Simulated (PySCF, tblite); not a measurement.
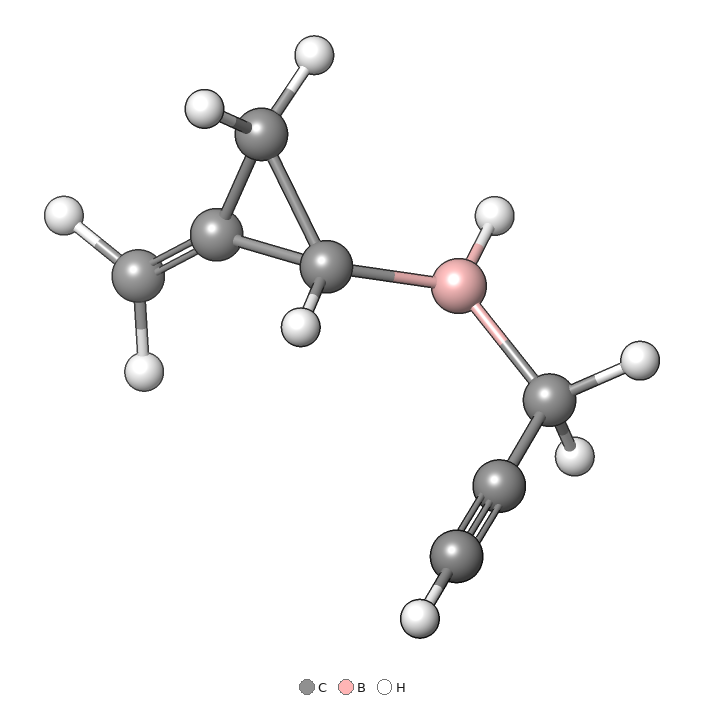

The picture shows a molecular structure as a ball-and-stick model. Double and triple bonds are drawn as two and three sticks.

The computed structure is the end point of a GFN2-xTB optimisation. A GFN2-xTB frequency run at this geometry shows a minimum.

> Count the atoms of each element.

C7H9B, 17 atoms: 7 carbon, 9 hydrogen and 1 boron.

> Write the SMILES.

C#CCB[C@H]1CC1=C

> What is the point group of this geometry?

C1.

The parts below concern this one geometry. Atoms keep their numbers from picture to picture.

### Geometry

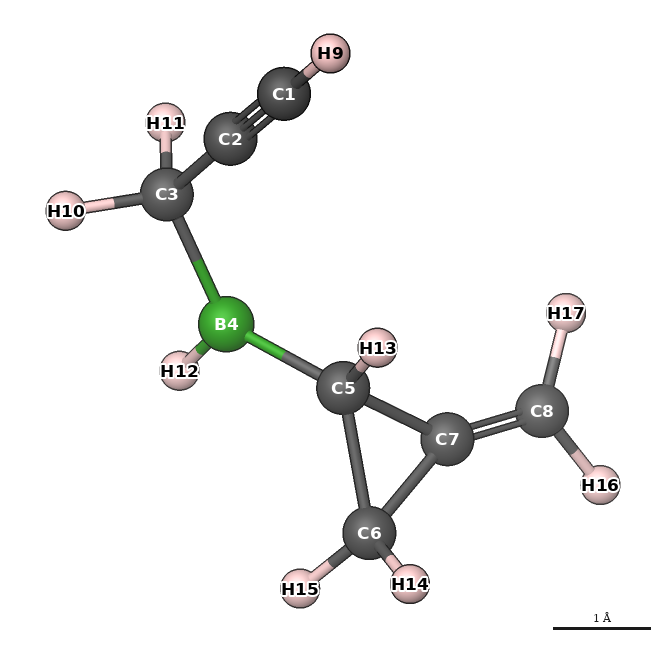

A GFN2-xTB frequency run at this geometry shows a minimum.

> Describe the coordination of atom 4.

B4 has 3 neighbours (C3 at 1.58, C5 at 1.54, H12 at 1.17 Å); the arrangement is trigonal planar.

> How are the neighbours of atom 1 arranged?

C1 has 2 neighbours (C2 at 1.20, H9 at 1.05 Å); the arrangement is linear.

> How are the neighbours of atom 8 arranged?

C8 has 3 neighbours (C7 at 1.31, H16 at 1.08, H17 at 1.08 Å); the arrangement is trigonal planar.

> Describe the coordination of atom 3.

C3 has 4 neighbours (C2 at 1.45, B4 at 1.58, H10 at 1.10, H11 at 1.10 Å); the arrangement is tetrahedral.

> What is the dihedral angle C5–C6–C7–C8?

180° in size, that is anti.

### Electronic properties

A GFN2-xTB frequency run at this geometry shows a minimum. Properties computed with ωB97X-D/def2-SVPD, gas phase (PySCF 2.14.0). Excitations: vertical, linear response.

> What is the HOMO–LUMO gap?

10.06 eV.

> Estimate the dipole moment.

0.69 D.

> Give the brightest of the 8 lowest singlets at this level.

6.45 eV.

> Estimate the lowest vertical singlet excitation.

5.62 eV.

### Ring current

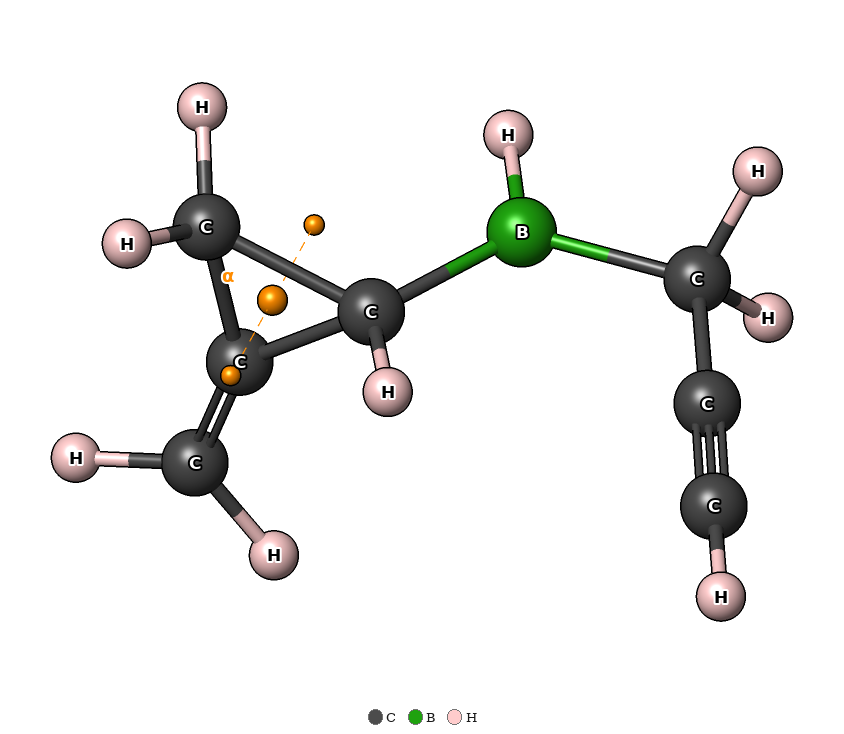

The small points mark where nucleus-independent chemical shifts (NICS) were computed: at the centre of each lettered ring and 1 Å above and below it. A GFN2-xTB frequency run at this geometry shows a minimum. Properties computed with GIAO PBE0/pcSseg-1 NMR shielding, non-relativistic, gas phase (PySCF 2.14.0).

Give NICS(0), NICS(1) and the out-of-plane component NICS(1)zz for each ring (means of the two sides).

```
ring  members  NICS(0)  NICS(1)  NICS(1)zz
   α       C3    −31.1     −6.9      −19.5
```

Values in ppm.

### Polarisability

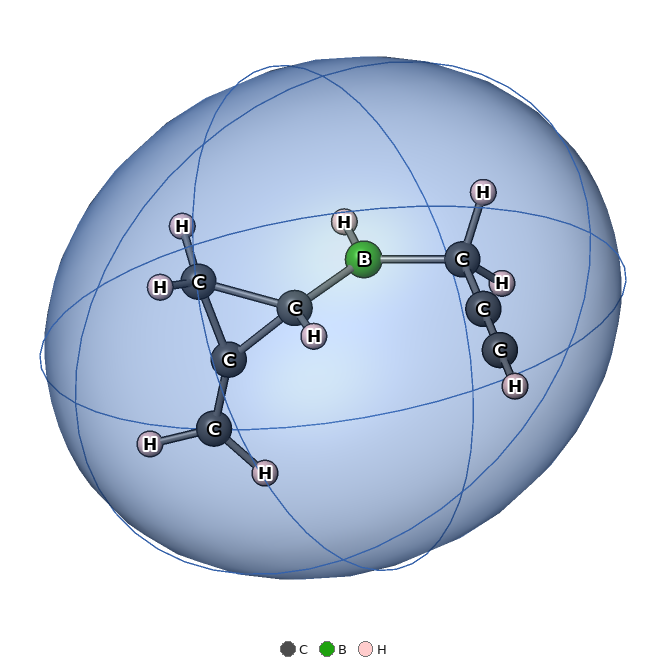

The ellipsoid shows the static dipole polarisability: its half-axes are proportional to the principal values. A GFN2-xTB frequency run at this geometry shows a minimum. Method: ωB97X-D/def2-SVPD (PySCF 2.14.0).

> How large and how anisotropic is the polarisability?

Principal values 81.4, 90.6, 109.1 bohr³; mean 93.7 bohr³ (13.88 Å³); anisotropy 24.4 bohr³, so the longest axis is 1.34 times the shortest.

The geometry is semi-empirical. Around B such bond lengths and angles can be off by a tenth of an ångström or more and by several degrees, and values that hang on the shape move with them.

Wall-clock times with 17 atoms in the input: PBE0/pcSseg-1 NMR shielding in PySCF, 35 s; TDDFT wB97X-D/def2-SVPD in PySCF, 69 s. They ran on one thread of Arm Neoverse V1. Each time covers all that its run computed. The hosts were shared with other jobs.
